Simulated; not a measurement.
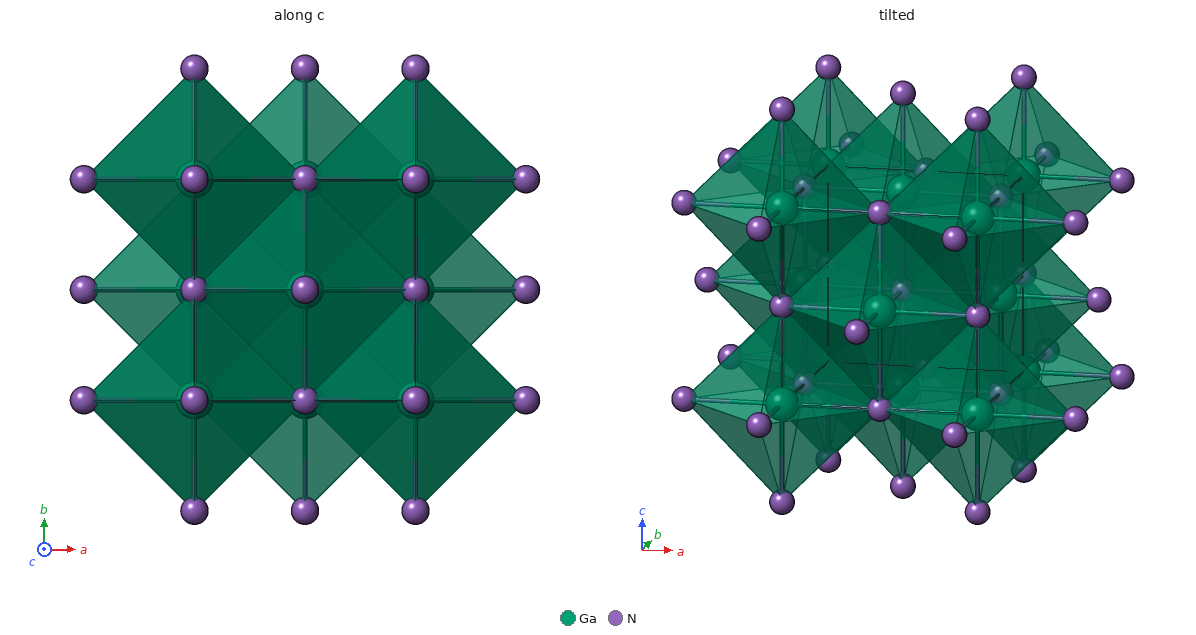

An orthographic polyhedral view of the structure, along the c axis and slightly off an axis. Atoms at the boundary of the conventional unit cell (the box) are drawn once for each face, edge or corner they touch. Some atoms of the next cells are drawn as well.

GaN, space group Fm-3m (No. 225), a = 4.05 Å, b = 4.05 Å, c = 4.05 Å, α = 90.00°, β = 90.00°, γ = 90.00°.

Results below were computed with DFT, r2SCAN with spin-orbit coupling, plane waves, PAW; the settings were plane waves up to 500 eV, k-points about 0.27 Å⁻¹ apart, no moments seeded, so the run stays non-magnetic, spinor wavefunctions.

> What does the calculation say: metal or gapped?

A semiconductor at this level, with a gap of 2.04 eV, indirect; the smallest direct gap is 5.10 eV.

> State the hydrostatic pressure.

The computed pressure is 39.3 GPa (compressed: it would expand).

The model was built from a structure type filled with these elements by a generator (whether the compound takes this form wasn't checked). The cell was then strained or its atoms displaced on purpose. An electronic-structure calculation with the program was run on it.

At this level of theory the run's own cell isn't at rest (compressed, at 39 GPa), so its distances can differ from those at equilibrium, the more so the softer the solid.

Cost: the run behind this (2 atoms in its input) took 6.5 s (wall time) on one NVIDIA H100 GPU, with 2 threads of AMD EPYC 7R13 (Zen 3). The host was shared with other jobs. The program was a development build.
